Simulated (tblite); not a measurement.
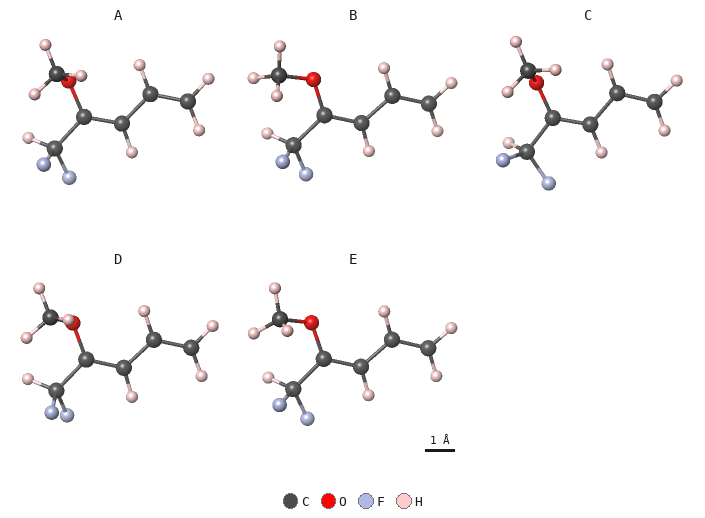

5 geometries from one relaxation of C₆H₈F₂O, in shuffled order. The picture is a ball-and-stick view, seen at a tilt.

Computed with GFN2-xTB geometry optimisation, gas phase in tblite 0.8.0. 

Question: Put them in the order of the run, from the start to the converged end.

Answer: C, A, D, E, B. They are steps 0, 59, 95, 136, 182, at +0.543 eV, +0.068 eV, +0.039 eV, +0.018 eV relative to the last. The largest move after the best rigid fit is that of an H atom, 1.77 Å. Largest moves by element: H 1.77 Å, F 0.69 Å, O 0.58 Å, C 0.56 Å. Near-neighbour distances that change, for instance: C–F 1.392 → 1.350 Å, C–H 1.125 → 1.093 Å, C–C 1.464 → 1.441 Å, C–O 1.383 → 1.365 Å. Bond angles that change, for instance: O–C–H 113.9° → 105.2°, C–C–H 106.3° → 113.1°, C–C–C 116.5° → 123.2°. Groups turn about C–O by about 70°. After 182 geometry steps the energy has fallen by 0.543 eV. The run took 1.9 s on 1 thread of Arm Neoverse N1, with other jobs on the host.
